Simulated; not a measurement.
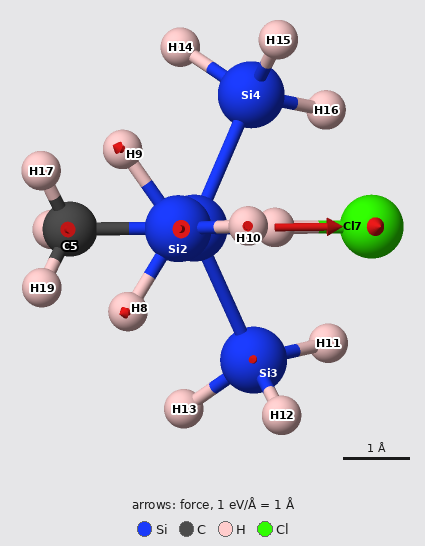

Starting geometry of CH13ClSi4 (started from a transition state, displaced along its imaginary mode) with the computed forces as red arrows. A ball-and-stick model, seen from a free direction.

Computed with an electronic-structure code, RKS PBE0-D4/def2-TZVP.

Input
```yaml
crystal:
  periodic: [false, false, false]
  atoms:
    - {symbol: Si, position_ang: [-0.183741, -0.081293, -0.238778]}
    - {symbol: Si, position_ang: [1.821663, -0.201124, 1.315707]}
    - {symbol: Si, position_ang: [-0.160748, 1.848834, -1.574257]}
    - {symbol: Si, position_ang: [-2.181993, -0.673052, 0.838974]}
    - {symbol: C, position_ang: [0.564204, -1.556011, -1.150022]}
    - {symbol: H, position_ang: [0.312434, 0.913025, 1.219498]}
    - {symbol: Cl, position_ang: [-0.672809, 2.049023, 1.576936]}
    - {symbol: H, position_ang: [2.863752, -0.019425, 0.283757]}
    - {symbol: H, position_ang: [1.645097, -1.608725, 1.723460]}
    - {symbol: H, position_ang: [2.128418, 0.636112, 2.506277]}
    - {symbol: H, position_ang: [-1.463234, 2.558069, -1.517563]}
    - {symbol: H, position_ang: [0.948978, 2.731716, -1.127929]}
    - {symbol: H, position_ang: [0.107245, 1.452558, -2.987196]}
    - {symbol: H, position_ang: [-2.644055, -1.986539, 0.302852]}
    - {symbol: H, position_ang: [-1.914852, -0.838367, 2.291451]}
    - {symbol: H, position_ang: [-3.242509, 0.339204, 0.603283]}
    - {symbol: H, position_ang: [0.642026, -2.439933, -0.514350]}
    - {symbol: H, position_ang: [-0.115363, -1.792596, -1.977894]}
    - {symbol: H, position_ang: [1.545388, -1.331577, -1.574206]}
basis:
  gaussian: {orbitals: def2-TZVP}
hamiltonian: {xc: pbe0, dispersion: d4}
relax: {f_tol: 0.005, max_steps: 200}
```

Run as
```bash
dft run in.yaml --threads 4 --pin off --events-out ev --progress --plain --max-ram 66560MiB --backend cuda --devices 0, --max-vram 37GiB
```

Question: Is this structure relaxed? If not, where do the atoms go?

Answer: It isn't relaxed: the largest force vector, on H6, is 1.04 eV/Å. The final displacements follow the starting forces only in part (cosine between the two patterns 0.59). H6 moves most after the best rigid fit: 1.51 Å. By element the largest moves are H 1.51 Å, Cl 0.80 Å, C 0.55 Å, Si 0.38 Å. Near-neighbour distances that change, for instance: Si1–H6 1.833 → 3.501 Å, Si2–H6 1.878 → 3.085 Å, Si1–Cl7 2.842 → 3.954 Å, Si3–Cl7 3.199 → 3.720 Å. Among the angles between lasting bonds that change: Si2–Si1–C5 86.9° → 109.6°, Si1–Si2–H10 128.8° → 110.2°, Si1–Si2–H8 97.1° → 112.0°. Among other motions, groups turn about Si1–Si3 by about 20°, Si1–Si4 by about 20°. Over 20 geometry steps the energy falls by 1.153 eV. Largest force component: 0.8 eV/Å at the start, 0.003 eV/Å at the end. The forces were under the threshold at step 18 (counted from 0), but the run went on from there.

Cost: the PBE0-D4/def2-TZVP run behind this (19 atoms in its input) took 64 s (wall time) on one NVIDIA H100 GPU, with 4 threads of AMD EPYC 7R13. The host and GPU were shared, so the time is rough. The program was a development build.
